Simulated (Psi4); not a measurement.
# SiH3O (charge −1): field calculation (part 1 of 2)

SiH3O, charge −1, computed with DLPNO-CCSD(T)/6-31G, RHF, in an applied electric field (Psi4 1.11).

The geometry comes from this level: GFN2-xTB (4 decimals).

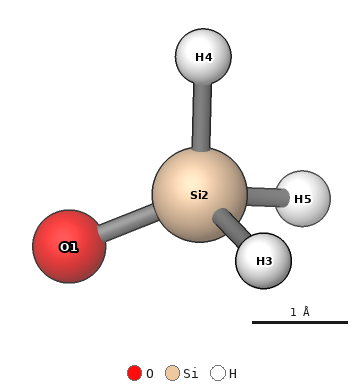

Fig. 1: The structure (ball-and-stick view, seen at a tilt; atoms are numbered from 1 in the order of the input). Bond lengths as drawn: H–Si 1.52 Å and O–Si 1.53 Å.

## Input file (job.py)
```python
import psi4
from rdkit import Chem

psi4.set_memory(1600000000)
psi4.set_num_threads(1)
psi4.core.set_output_file('h3osi.out', False)

rd = Chem.SDMolSupplier('h3osi.sdf', removeHs=False, sanitize=False)[0]
xyz = rd.GetConformer().GetPositions()
atoms = '\n'.join(f'{a.GetSymbol()} {x:.4f} {y:.4f} {z:.4f}' for a, (x, y, z) in zip(rd.GetAtoms(), xyz))
molecule = psi4.geometry('-1 1\n' + atoms + '\nsymmetry c1\nno_reorient\nno_com')

psi4.set_options({
    'scf_type': 'df',
    'freeze_core': True,
    'pno_convergence': 'tight',
    'perturb_h': True,
    'perturb_with': 'dipole',
    'perturb_dipole': [0.005, 0.0, 0.0],
    'qc_module': 'occ',
    'soscf': True,
    'puream': False,
})

energy_value = psi4.energy('dlpno-ccsd(t)/6-31G')
print(f'dlpno-ccsd(t)/6-31G energy: {energy_value:.10f} Eh')
```

## File h3osi.sdf
```

     RDKit          3D

  5  4  0  0  0  0  0  0  0  0999 V2000
   -1.4442    0.2714    0.7001 O   0  0  0  0  0  0  0  0  0  0  0  0
   -0.0827    0.0156    0.0398 Si  0  0  0  0  0  4  0  0  0  0  0  0
   -0.1044   -0.2474   -1.4526 H   0  0  0  0  0  0  0  0  0  0  0  0
    0.6978   -1.1746    0.5614 H   0  0  0  0  0  0  0  0  0  0  0  0
    0.9335    1.1350    0.1513 H   0  0  0  0  0  0  0  0  0  0  0  0
  2  1  1  0
  3  2  1  0
  4  2  1  0
  5  2  1  0
M  CHG  1   1  -1
M  END
$$$$
```

Run on 1 thread of Intel Xeon @ 2.50GHz (Skylake/Cascade Lake), 64 GiB of memory available, shared host.

Command:
```bash
python job.py
```

## Output
```
=> Loading Basis Set <=

    Name: 6-31G
    Role: ORBITAL
    Keyword: BASIS

         ---------------------------------------------------------
                                   SCF
                              RHF Reference
                        1 Threads,   1525 MiB Core
         ---------------------------------------------------------

  ==> Geometry <==

    Molecular point group: c1
    Full point group: C1

    Geometry (in Angstrom), charge = -1, multiplicity = 1:

       Center              X                  Y                   Z               Mass
    ------------   -----------------  -----------------  -----------------  -----------------
         O           -1.444200000000     0.271400000000     0.700100000000    15.994914619570
         SI          -0.082700000000     0.015600000000     0.039800000000    27.976926534650
         H           -0.104400000000    -0.247400000000    -1.452600000000     1.007825032230
         H            0.697800000000    -1.174600000000     0.561400000000     1.007825032230
         H            0.933500000000     1.135000000000     0.151300000000     1.007825032230

  Running in c1 symmetry.

  Rotational constants: A =      3.00874  B =      0.36318  C =      0.36317 [cm^-1]
  Rotational constants: A =  90199.62868  B =  10887.88832  C =  10887.50972 [MHz]
  Nuclear repulsion =   58.757210002261857

  Charge       = -1
  Multiplicity = 1
  Electrons    = 26
  Nalpha       = 13
  Nbeta        = 13

  ==> Algorithm <==

  SCF Algorithm Type is DF.
  DIIS enabled.
  MOM disabled.
  Fractional occupation disabled.
  Guess Type is SAD.
  Energy threshold   = 1.00e-08
  Density threshold  = 1.00e-08
  Integral threshold = 1.00e-12

  ==> Primary Basis <==

  Basis Set: 6-31G
    Blend: 6-31G
    Number of shells: 18
    Number of basis functions: 28
    Number of Cartesian functions: 28
    Spherical Harmonics?: false
    Max angular momentum: 1

   => Loading Basis Set <=

    Name: (6-31G AUX)
    Role: JKFIT
    Keyword: DF_BASIS_SCF

  ==> Integral Setup <==

  DFHelper Memory: AOs need 0.002 GiB; user supplied 1.118 GiB.
  SCF_SUBTYPE=INCORE selected. In-core MEM_DF algorithm will be used.
  Using in-core AOs.

  ==> MemDFJK: Density-Fitted J/K Matrices <==

    J tasked:                   Yes
    K tasked:                   Yes
    wK tasked:                   No
    Memory [MiB]:              1144
    Algorithm:                 Core
    Schwarz Cutoff:           1E-12
    Mask sparsity (%):       0.2551
    Fitting Condition:        1E-10

   => Auxiliary Basis Set <=

  Basis Set: (6-31G AUX)
    Blend: CC-PVDZ-JKFIT
    Number of shells: 87
    Number of basis functions: 286
    Number of Cartesian functions: 286
    Spherical Harmonics?: false
    Max angular momentum: 3

  Perturbing V by 0.005000 mu(x).
  Minimum eigenvalue in the overlap matrix is 2.6287812639E-02.
  Reciprocal condition number of the overlap matrix is 7.1143899157E-03.
    Using symmetric orthogonalization.

  ==> Pre-Iterations <==

  SCF Guess: Superposition of Atomic Densities via on-the-fly atomic UHF (no occupation information).

   -------------------------
    Irrep   Nso     Nmo
   -------------------------
     A         28      28
   -------------------------
    Total      28      28
   -------------------------

  ==> Iterations <==

                           Total Energy        Delta E     RMS |[F,P]|

   @DF-RHF iter SAD:  -364.62265784753583   -3.64623e+02   0.00000e+00
   @DF-RHF iter   1:  -365.22689984778032   -6.04242e-01   2.23910e-02 DIIS/ADIIS
   @DF-RHF iter   2:  -365.26874657725068   -4.18467e-02   2.12868e-02 DIIS/ADIIS
   @DF-RHF iter   3:  -365.41167538697732   -1.42929e-01   1.12741e-03 DIIS/ADIIS
   @DF-RHF iter   4:  -365.41250899703505   -8.33610e-04   1.79991e-04 SOSCF, nmicro=5
   @DF-RHF iter   5:  -365.41254839131471   -3.93943e-05   1.70806e-06 SOSCF, nmicro=5
   @DF-RHF iter   6:  -365.41254839365945   -2.34473e-09   1.77864e-08 SOSCF, nmicro=5
   @DF-RHF iter   7:  -365.41254839365951   -5.68434e-14   2.70213e-10 SOSCF, nmicro=conv
  Energy and wave function converged.

  ==> Post-Iterations <==

    Orbital Energies [Eh]
    ---------------------

    Doubly Occupied:

       1A    -68.576658     2A    -20.216572     3A     -5.942659
       4A     -4.049567     5A     -4.046684     6A     -4.046673
       7A     -0.972748     8A     -0.486381     9A     -0.288825
      10A     -0.287089    11A     -0.223400    12A     -0.144625
      13A     -0.143619

    Virtual:

      14A      0.362967    15A      0.419887    16A      0.423015
      17A      0.485509    18A      0.516788    19A      0.590197
      20A      0.591611    21A      0.862341    22A      1.404610
      23A      1.407658    24A      1.434707    25A      1.582732
      26A      1.582898    27A      1.605732    28A      1.993242

    Final Occupation by Irrep:
              A
    DOCC [    13 ]
    NA   [    13 ]
    NB   [    13 ]

  @DF-RHF Final Energy:  -365.41254839365951

   => Energetics <=

    Nuclear Repulsion Energy =             58.7572100022618571
    One-Electron Energy =                -629.4885156197412925
    Two-Electron Energy =                 205.3187572238199152
    Total Energy =                       -365.4125483936594492

Computation Completed

Properties will be evaluated at   0.000000,   0.000000,   0.000000 [a0]

Properties computed using the SCF density matrix

 Multipole Moments:

 ------------------------------------------------------------------------------------
     Multipole            Electronic (a.u.)      Nuclear  (a.u.)        Total (a.u.)
 ------------------------------------------------------------------------------------

 L = 1.  Multiply by 2.5417464519 to convert [e a0] to [Debye]
 Dipole X            :         22.8186539          -21.1356419            1.6830121
 Dipole Y            :         -4.3112499            3.9733382           -0.3379117
 Dipole Z            :        -11.1117960           10.2387251           -0.8730709
 Magnitude           :                                                    1.9258678

 ------------------------------------------------------------------------------------

	total time  =          1 seconds =       0.02 minutes

  //>>>>>>>>>>>>>>>>>>>>>>>>>>>>>>>>>>>//
  //           DLPNO-CCSD(T)           //
  //<<<<<<<<<<<<<<<<<<<<<<<<<<<<<<<<<<<//

   => Loading Basis Set <=

    Name: (6-31G AUX)
    Role: RIFIT
    Keyword: DF_BASIS_CC

   --------------------------------------------
                    DLPNO-CCSD
   --------------------------------------------

  DLPNO convergence set to TIGHT.

  Detailed DLPNO thresholds and cutoffs:
    T_CUT_PNO        = 1.0000e-07
    T_DIAG_SCALE     = 3.0000e-02
    T_CORE_SCALE     = 1.0000e-02
    T_CUT_TRACE      = 9.9900e-01
    T_CUT_ENERGY     = 9.9700e-01
    T_CUT_PAIRS      = 1.0000e-05
    T_CUT_PAIRS_MP2  = 1.0000e-06
    T_CUT_PRE        = 1.0000e-07
    T_CUT_DO_PRE     = 3.0000e-02
    T_CUT_MKN        = 1.0000e-03
    T_CUT_PNO_MP2    = 1.0000e-09
    T_CUT_TRACE_MP2  = 9.9990e-01
    T_CUT_ENERGY_MP2 = 9.9900e-01
    T_CUT_DO         = 5.0000e-03
    T_CUT_DO_IJ      = 1.0000e-05
    T_CUT_DO_UV      = 1.0000e-05
    T_CUT_CLMO       = 1.0000e-04
    T_CUT_CPAO       = 1.0000e-04
    S_CUT            = 1.0000e-08
    F_CUT            = 1.0000e-05
    INTS_TOL (AO)    = 1.0000e-10
    MIN_PNOS         =      5

  ==> Basis Set Information <==

   ----------------------------------------------
      NBF   NFRZC   NACT   NDOCC   NVIR   NAUX
   ----------------------------------------------
       28      6      7      13      15    201
   ----------------------------------------------

  ==> Boys Localizer <==

    Convergence =   1.000E-12
    Maxiter     =        1000

    Iteration                   Metric       Residual
    @Boys    0   2.3663695314585635E+01              -
    @Boys    1   4.6112281611914035E+01   9.486509E-01
    @Boys    2   5.0912435089218469E+01   1.040971E-01
    @Boys    3   5.0996884125717372E+01   1.658711E-03
    @Boys    4   5.1001758911944684E+01   9.558988E-05
    @Boys    5   5.1004994841575247E+01   6.344741E-05
    @Boys    6   5.1007525711473463E+01   4.962004E-05
    @Boys    7   5.1009157082386423E+01   3.198295E-05
    @Boys    8   5.1009767001892442E+01   1.195706E-05
    @Boys    9   5.1010526015971294E+01   1.487978E-05
    @Boys   10   5.1010718489592499E+01   3.773214E-06
    @Boys   11   5.1010846070074237E+01   2.501052E-06
    @Boys   12   5.1010974530685722E+01   2.518300E-06
    @Boys   13   5.1011031514619020E+01   1.117092E-06
    @Boys   14   5.1011080922731281E+01   9.685770E-07
    @Boys   15   5.1011105253993534E+01   4.769799E-07
    @Boys   16   5.1011118389059952E+01   2.574943E-07
    @Boys   17   5.1011131682442986E+01   2.605978E-07
    @Boys   18   5.1011138487871698E+01   1.334107E-07
    @Boys   19   5.1011141888491757E+01   6.666427E-08
    @Boys   20   5.1011144851407593E+01   5.808370E-08
    @Boys   21   5.1011146733776826E+01   3.690114E-08
    @Boys   22   5.1011147263072530E+01   1.037608E-08
    @Boys   23   5.1011147688715802E+01   8.344123E-09
    @Boys   24   5.1011147998699919E+01   6.076792E-09
    @Boys   25   5.1011148131824626E+01   2.609718E-09
    @Boys   26   5.1011148254085079E+01   2.396740E-09
    @Boys   27   5.1011148289162499E+01   6.876422E-10
    @Boys   28   5.1011148317739263E+01   5.602062E-10
    @Boys   29   5.1011148334838950E+01   3.352147E-10
    @Boys   30   5.1011148349005403E+01   2.777129E-10
    @Boys   31   5.1011148356668997E+01   1.502337E-10
    @Boys   32   5.1011148361699426E+01   9.861431E-11
    @Boys   33   5.1011148363920228E+01   4.353561E-11
    @Boys   34   5.1011148364848083E+01   1.818926E-11
    @Boys   35   5.1011148365450637E+01   1.181221E-11
    @Boys   36   5.1011148365981661E+01   1.040996E-11
    @Boys   37   5.1011148366323454E+01   6.700347E-12
    @Boys   38   5.1011148366548731E+01   4.416242E-12
    @Boys   39   5.1011148366653615E+01   2.056084E-12
    @Boys   40   5.1011148366738638E+01   1.666764E-12
    @Boys   41   5.1011148366769639E+01   6.077295E-13

    Boys Localizer converged.

  ==> Crude Prescreening (Determines Semicanonical-MP2 Pairs) <==

    T_CUT_MKN set to 1.000e-01
    T_CUT_DO  set to 1.000e-02

  ==> Forming Local MO Domains <==

    Auxiliary BFs per Local MO:
      Average =   95 AUX BFs (1 atoms)
      Min     =   66 AUX BFs (1 atoms)
      Max     =  156 AUX BFs (2 atoms)

    Projected AOs per Local MO:
      Average =   28 PAOs (5 atoms)
      Min     =   28 PAOs (5 atoms)
      Max     =   28 PAOs (5 atoms)

    Local MOs per Local MO:
      Average =    7 LMOs
      Min     =    7 LMOs
      Max     =    7 LMOs

    Screened 0 of 49 LMO pairs (0.00 %)
             0 pairs met overlap criteria
             7 pairs met energy criteria

    Screened LMO pair energy =  0.000000000000

  ==> Merging LMO Domains into LMO Pair Domains <==

    Auxiliary BFs per Local MO pair:
      Average =  139 AUX BFs (2 atoms)
      Min     =   66 AUX BFs (1 atoms)
      Max     =  171 AUX BFs (3 atoms)

    Local MOs per Local MO pair:
      Average =    7 LMOs
      Min     =    7 LMOs
      Max     =    7 LMOs

    Projected AOs per Local MO pair:
      Average =   28 PAOs (5 atoms)
      Min     =   28 PAOs (5 atoms)
      Max     =   28 PAOs (5 atoms)

  ==> Transforming 3-Index Integrals to LMO/PAO basis <==

  ==> Initial semi-canonical MP2 prescreening of pairs <==

  ==> Semi-Canonical MP2 Pair Prescreening <==

    Eliminated Pairs (SC-LMP2)         = 0
    Surviving Pairs                    = 49
    Surviving Pairs / Non-dipole Pairs = (100.00 %)
    Eliminated Pair dE                 = 0.000000000000

  ==> Refined Prescreening (Determines Strong and Weak Pairs) <==

    T_CUT_MKN reset to 1.000e-03
    T_CUT_DO  reset to 5.000e-03
```

Time and hardware: the Psi4 run behind this (5 atoms in its input) took 7.8 s of wall time on one thread of Intel Xeon Platinum 8259CL (Skylake/Cascade Lake). The machine was shared with other jobs, which can slow a run.
